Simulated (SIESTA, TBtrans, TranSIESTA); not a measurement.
## Transport through 5 layers of NaF(001) between Nb(100) leads

How does 5 layers of NaF(001) between Nb(100) leads carry current as the voltage rises? The current runs along the third cell vector; the first and last atoms are layers of the leads.

Calculated with SIESTA 5.4.2, TranSIESTA 5.4.2 and TBtrans 5.4.2; PBE, numerical atomic orbitals (DZP), PseudoDojo norm-conserving files converted to PSML; Green functions with half-infinite leads, in the first sound run; inputs show where later runs differ.

### Step 1. The structure

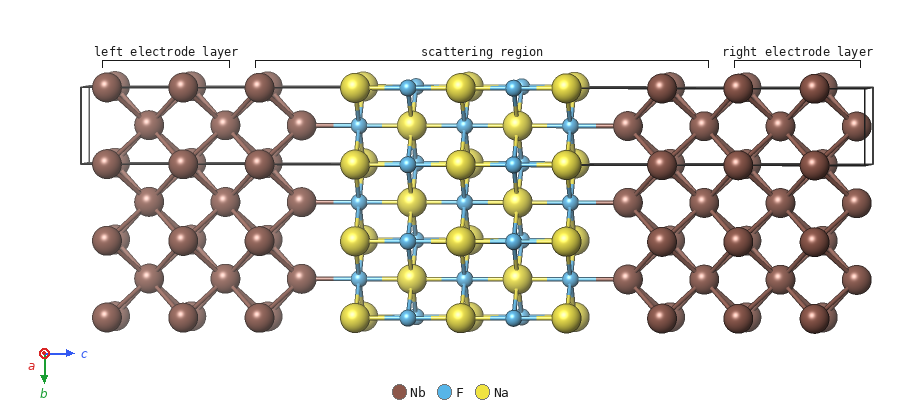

Start, viewed from the side, with the c axis across the page; niobium brown, fluorine blue, sodium yellow. 1×3×1 cells are drawn. Some periodic images of atoms are drawn too.

The cell holds 23 atoms: 13 Nb, 5 F and 5 Na. Its edges and angles: a = 3.320 Å, b = 3.320 Å, c = 34.120 Å, α = 90.0°, β = 90.0°, γ = 90.0°. Regions: left electrode layer, 4 atoms (4 Nb); scattering region, 15 atoms (5 Nb, 5 F and 5 Na); right electrode layer, 4 atoms (4 Nb). The structure's axis is c.

Structure file:

```xyz
23
Lattice="3.3200 0.0000 0.0000 0.0000 3.3200 0.0000 0.0000 0.0000 34.1200" Properties=species:S:1:pos:R:3 pbc="T T T"
Nb    0.0000    0.0000    0.8300
Nb    1.6600    1.6600    2.4900
Nb    0.0000    0.0000    4.1500
Nb    1.6600    1.6600    5.8100
Nb    0.0000    0.0000    7.4700
Nb    1.6600    1.6600    9.1300
F     1.6600    1.6600   11.6300
Na    0.0000    0.0000   11.6300
F     0.0000    0.0000   13.9300
Na    1.6600    1.6600   13.9300
F     1.6600    1.6600   16.2300
Na    0.0000    0.0000   16.2300
F     0.0000    0.0000   18.5300
Na    1.6600    1.6600   18.5300
F     1.6600    1.6600   20.8300
Na    0.0000    0.0000   20.8300
Nb    1.6600    1.6600   23.3300
Nb    0.0000    0.0000   24.9900
Nb    1.6600    1.6600   26.6500
Nb    0.0000    0.0000   28.3100
Nb    1.6600    1.6600   29.9700
Nb    0.0000    0.0000   31.6300
Nb    1.6600    1.6600   33.2900
```

### Step 2. The electrode

First the electrode alone: a periodic run of one principal layer, saved for the self-energies. Its Fermi level is the reference for all that follows.

Contents of ELEC.fdf:

```
SystemLabel ELEC
NumberOfAtoms 4
NumberOfSpecies 3
%block ChemicalSpeciesLabel
  1 41 Nb
  2 9 F
  3 11 Na
%endblock ChemicalSpeciesLabel
LatticeConstant 1.0 Ang
%block LatticeVectors
  3.320000 0.000000 0.000000
  0.000000 3.320000 0.000000
  0.000000 0.000000 6.640000
%endblock LatticeVectors
AtomicCoordinatesFormat Ang
%block AtomicCoordinatesAndAtomicSpecies
  0.000000 0.000000 0.830000 1
  1.660000 1.660000 2.490000 1
  0.000000 0.000000 4.150000 1
  1.660000 1.660000 5.810000 1
%endblock AtomicCoordinatesAndAtomicSpecies
XC.Functional GGA
XC.Authors PBE
PAO.BasisSize DZP
PAO.EnergyShift 0.01 Ry
PAO.SplitNorm 0.15
Mesh.Cutoff 300 Ry
ElectronicTemperature 300 K
Spin non-polarized
MaxSCFIterations 200
SCF.MustConverge true
SCF.DM.Tolerance 0.0001
SCF.H.Tolerance 0.001 eV
SCF.Mixer.Method Pulay
SCF.Mixer.Weight 0.05
SCF.Mixer.History 10
WriteMullikenPop 1
%block kgrid.MonkhorstPack
  8 0 0 0.0
  0 8 0 0.0
  0 0 14 0.0
%endblock kgrid.MonkhorstPack
Diag.ParallelOverK true
TS.HS.Save true
TS.DE.Save true
```

On the command line:

```bash
> OMP_NUM_THREADS=1 mpirun -n 4 siesta ELEC.fdf > main.lead.out
```

The program printed:

```text
[set-up: chosen lines alone; mixer, timer, moment and ruler lines and repeats of a warning are left out throughout]
                           *  WELCOME TO SIESTA  *
reinit: Reading from file ELEC.fdf
reinit: System Label: ELEC
Semicore shell(s) with  8 electrons included in the valence for Nb
Semicore shell(s) with  8 electrons included in the valence for Na
%block PAO.Basis                 # Define Basis set
# WARNING: This information might be incomplete!
Nb                    5                    # Species label, number of l-shells
 n=4   0   1                         # n, l, Nzeta
   3.051
   1.000
 n=5   0   2                         # n, l, Nzeta
   7.969      5.996
   1.000      1.000
 n=4   1   1                         # n, l, Nzeta
   3.497
   1.000
 n=5   1   1                         # n, l, Nzeta
   7.969
   1.000
 n=4   2   2                         # n, l, Nzeta
   6.142      4.248
   1.000      1.000
F                     2                    # Species label, number of l-shells
 n=2   0   2                         # n, l, Nzeta
   3.215      2.050
   1.000      1.000
 n=2   1   2 P   1                   # n, l, Nzeta, Polarization, NzetaPol
   3.929      2.489
   1.000      1.000
Na                    4                    # Species label, number of l-shells
 n=2   0   1                         # n, l, Nzeta
   2.609
   1.000
 n=3   0   2                         # n, l, Nzeta
   8.808      6.635
   1.000      1.000
 n=2   1   1                         # n, l, Nzeta
   3.003
   1.000
 n=3   1   1                         # n, l, Nzeta
   8.808
   1.000
%endblock PAO.Basis
siesta: System type = bulk
initatomlists: Number of atoms, orbitals, and projectors:      4    76    72
redata: Spin configuration                          = none
redata: Mesh Cutoff                                 =   300.0000 Ry
redata: Max. number of SCF Iter                     =      200
Total number of electrons:    52.000000
siesta: k-grid: Number of k-points = 488
Attempting to read DM from file... Failed...
InitMesh: MESH = 36 x 36 x 72 = 93312
InitMesh: Mesh cutoff (required, used) =   300.000   324.961 Ry
[...]
iscf     Eharris(eV)        E_KS(eV)     FreeEng(eV)     dDmax    Ef(eV) dHmax(eV)
   scf:    1    -6754.070639    -6773.081475    -6773.093481  0.526254 -3.114716  5.686285
   scf:    2    -6774.182425    -6773.636657    -6773.648415  0.037986 -3.201738  5.223705
   scf:    3    -6778.350774    -6776.643032    -6776.654713  0.345090 -4.168446  0.108841
   scf:    4    -6776.640636    -6776.643887    -6776.656097  0.016405 -4.121318  0.179171
   scf:    5    -6776.647323    -6776.646011    -6776.658096  0.006923 -4.192911  0.007949
   scf:    6    -6776.646003    -6776.646008    -6776.658097  0.000390 -4.187787  0.004258
   scf:    7    -6776.646025    -6776.646017    -6776.658099  0.000296 -4.189107  0.000331
mix: Pulay -- inversion failed, > SVD [rank/size] 3 / 6
   scf:    8    -6776.646017    -6776.646017    -6776.658099  0.000004 -4.189087  0.000284
SCF Convergence by DM+H criterion
max |DM_out - DM_in|         :     0.0000039908
max |H_out - H_in|      (eV) :     0.0002842325
SCF cycle converged after 8 iterations
[...]
siesta: E_KS(eV) =            -6776.6460
[...]
Max    0.000000    constrained
[...]
siesta: Final energy (eV):
siesta:  Band Struct. =   -1416.635031
siesta:       Kinetic =    1967.028169
siesta:       Hartree =     814.526539
siesta:         Edftu =       0.000000
siesta:       Eso     =       0.000000
siesta:    Ext. field =       0.000000
siesta:         Exch. =   -1319.480680
siesta:         Corr. =     -99.450600
siesta:     Bulk bias =       0.000000
siesta:   Exch.-corr. =   -1418.931280
siesta:  Ion-electron =   -3940.577686
siesta:       Ion-ion =   -4198.691760
siesta:       Ekinion =       0.000000
siesta: D3 dispersion =       0.000000
siesta:         Total =   -6776.646017
siesta:         Fermi =      -4.189087
[...]
WARNING: BASIS_ENTHALPY and BASIS_HARRIS_ENTHALPY files are deprecated. They will be removed in future releases.
[...]
Mulliken Atomic Populations:
Atom #   charge [q] valence [e]  Species
     1     0.000000   13.000000  Nb
     2    -0.000000   13.000000  Nb
     3     0.000000   13.000000  Nb
     4    -0.000000   13.000000  Nb
--------------------
 Total     0.000000
[...]
Job completed
Job completed
```

Wall time 14 s (4 MPI ranks of Arm Neoverse V1, shared host); peak memory 0.77 GiB.

Numbers from this step:

```yaml
free_energy: -6776.6581 eV
fermi_energy: -4.189 eV
orbitals: 76
largest_coupling_past_the_next_principal_layer: 0 eV
```

SIESTA lists orbital radii in bohr. The longest on the lead's atoms, 7.97 bohr, is 4.22 Å, so two such orbitals overlap up to 8.43 Å; the nearest atoms of layers two apart are 8.63 Å apart. The projectors of the pseudopotentials let the Hamiltonian reach a little farther than the overlap.

The open system couples each principal layer to its neighbours alone. The stored Hamiltonian has no element past the next layer.

(Continued in part 2 of 3.)

[Logs are printed without paths, hosts, clocks, repeated set-up lines and the standing remarks that a program may print on its own settings, such as how far it seeks lower states.]

[Hosts, paths, dates, database ids (printed as entryN), source tags and the programs' standing remarks are cut or masked in the printed files.]

[The hand estimate by Mott's formula is printed only where it lies within 25 % of the full integral.]
